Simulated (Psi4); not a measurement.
# C2H3N (SMILES C#CN): TPSS/aug-pcseg-3 (density fitting, sweep point 4)

Aim: the energy change on altering one bond length of C2H3N at TPSS/aug-pcseg-3 (density fitting, sweep point 4), from 2 runs. 

The calculation is run with Psi4 1.11.

### 1 The structure to begin with

The species is C2H3N (6 atoms), meant as a singlet with charge 0. As SMILES, `C#CN`. The shape is that of a PBE0-D4/def2-TZVP optimisation.

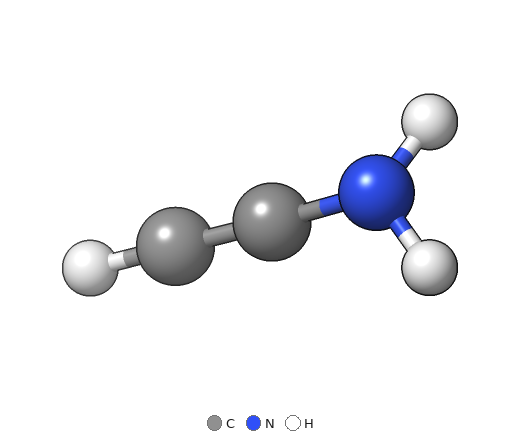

The structure, seen from a chosen angle (carbon grey, nitrogen blue, hydrogen white).

### 2 The energy at TPSS/aug-pcseg-3 (density fitting, sweep point 4)

Input file calc.in:

```
memory 1600 mb

molecule {
  0 1
  C     -1.168700    -0.477700    -0.707000
  C     -0.183100    -0.153000    -0.100700
  N      0.923600     0.147300     0.599600
  H     -2.040400    -0.760400    -1.244800
  H      1.728200     0.390500     0.041600
  H      0.782500     0.789200     1.365100
  symmetry c1
}

set {
  basis aug-pcseg-3
  puream true
  scf_type df
  dft_radial_points 99
  dft_spherical_points 590
}

energy('tpss')
print_variables()
```

The run is started by

```sh
$ psi4 -n 1 calc.in calc.out
```

calc.out:

```text
[...]
  Running in c1 symmetry.
[...]
  Nuclear repulsion =   59.683428471777106
[...]
  Multiplicity = 1
[...]
  Nalpha       = 11
  Nbeta        = 11
[...]
    Number of basis functions: 402
[...]
   @DF-RKS iter   1:  -132.33166991129431   -1.55636e-01   2.42351e-03 ADIIS/DIIS
[...]
   @DF-RKS iter   9:  -132.76913443745190   -2.10778e-07   4.42383e-07 DIIS
[...]
    Orbital Energies [Eh]
    ---------------------
    Doubly Occupied:
       1A    -14.136828     2A    -10.007633     3A     -9.965520
       4A     -0.872435     5A     -0.672463     6A     -0.523802
       7A     -0.491753     8A     -0.454158     9A     -0.325937
      10A     -0.244265    11A     -0.197599
[...]
  @DF-RKS Final Energy:  -132.76913443745190
   => Energetics <=
    Nuclear Repulsion Energy =             59.6834284717771055
    One-Electron Energy =                -296.1797737162441990
    Two-Electron Energy =                 122.5950722386190108
    DFT Exchange-Correlation Energy =     -18.8678614316038349
    Empirical Dispersion Energy =           0.0000000000000000
    VV10 Nonlocal Energy =                  0.0000000000000000
    Total Energy =                       -132.7691344374518962
[...]
 Multipole Moments:
 ------------------------------------------------------------------------------------
     Multipole            Electronic (a.u.)      Nuclear  (a.u.)        Total (a.u.)
 ------------------------------------------------------------------------------------
 L = 1.  Multiply by 2.5417464519 to convert [e a0] to [Debye]
 Dipole X            :         -0.1783578            0.6309385            0.4525807
 Dipole Y            :         -0.2216677            0.7407491            0.5190813
 Dipole Z            :         -0.0606572            0.2276221            0.1669649
 Magnitude           :                                                    0.7086268
[...]
```

Wall time 4 min (1 thread of Intel Xeon Platinum 8488C (Sapphire Rapids), shared host); peak memory 1.4 GiB.

### 3 The distorted shape, same level

Input file calc.dat:

```
memory 1600 mb

molecule geom {
  0 1
  C     -1.812355    -0.672253    -0.260617
  C     -0.826755    -0.347553     0.345683
  N      0.279945    -0.047253     1.045983
  H     -2.684055    -0.954953    -0.798417
  H      1.728200     0.390500     0.041600
  H      0.138845     0.594647     1.811483
  units angstrom
  symmetry c1
}

set {
  basis                aug-pcseg-3
  puream               true
  scf_type             df
  dft_radial_points    99
  dft_spherical_points 590
}

e = energy("tpss")
```

The run is started by

```sh
$ psi4 -i calc.dat -o calc.out -n 1
```

calc.out:

```text
[...]
  Running in c1 symmetry.
[...]
  Nuclear repulsion =   57.371860879807095
[...]
  Multiplicity = 1
[...]
  Nalpha       = 11
  Nbeta        = 11
[...]
    Number of basis functions: 402
[...]
   @DF-RKS iter   1:  -131.99985935825140   -8.07345e-03   2.60416e-03 DIIS/ADIIS
[...]
   @DF-RKS iter  11:  -132.64677174117224   -7.19405e-07   5.09370e-07 DIIS
[...]
    Orbital Energies [Eh]
    ---------------------
    Doubly Occupied:
       1A    -14.159797     2A    -10.024496     3A     -9.989183
       4A     -0.845577     5A     -0.686650     6A     -0.518041
       7A     -0.470548     8A     -0.374304     9A     -0.326221
      10A     -0.253356    11A     -0.205577
[...]
  @DF-RKS Final Energy:  -132.64677174117224
   => Energetics <=
    Nuclear Repulsion Energy =             57.3718608798070946
    One-Electron Energy =                -291.5110543679616057
    Two-Electron Energy =                 120.1776525187701452
    DFT Exchange-Correlation Energy =     -18.6852307717878858
    Empirical Dispersion Energy =           0.0000000000000000
    VV10 Nonlocal Energy =                  0.0000000000000000
    Total Energy =                       -132.6467717411722447
[...]
 Multipole Moments:
 ------------------------------------------------------------------------------------
     Multipole            Electronic (a.u.)      Nuclear  (a.u.)        Total (a.u.)
 ------------------------------------------------------------------------------------
 L = 1.  Multiply by 2.5417464519 to convert [e a0] to [Debye]
 Dipole X            :         -1.2266340            1.1899229           -0.0367111
 Dipole Y            :         -0.5515172            0.9097093            0.3581921
 Dipole Z            :          0.2001971           -0.1600408            0.0401563
 Magnitude           :                                                    0.3623008
[...]
```

Run time: 4.9 min. Hardware: 1 thread of Intel Xeon Platinum 8488C (Sapphire Rapids), shared host; peak memory 1.4 GiB.

### 4 Outcome

At TPSS/aug-pcseg-3 (density fitting, sweep point 4):

| quantity | value |
| --- | --- |
| first shape: total energy | -132.76913 Eh |
| first shape: dipole moment | 1.80 D |
| first shape: HOMO energy | -5.38 eV |
| first shape: LUMO energy | -0.72 eV |
| first shape: HOMO–LUMO gap | 4.66 eV |
| distorted shape: total energy | -132.64677 Eh |
| distorted shape: dipole moment | 0.92 D |
| distorted shape: HOMO energy | -5.59 eV |
| distorted shape: LUMO energy | -4.15 eV |
| distorted shape: HOMO–LUMO gap | 1.44 eV |
| energy change with the N3–H5 bond stretched from 1.009 to 1.816 Å | 3.330 eV |

In words: One bond (distorted shape) is far stretched, which a spin-restricted single reference describes badly; a broken-symmetry solution may lie lower. With the N3–H5 bond stretched from 1.009 to 1.816 Å the energy rises by 3.33 eV (321 kJ/mol). The first shape isn't relaxed at this level, so the change isn't measured from a minimum. A restricted reference can't describe the breaking bond well at this length.
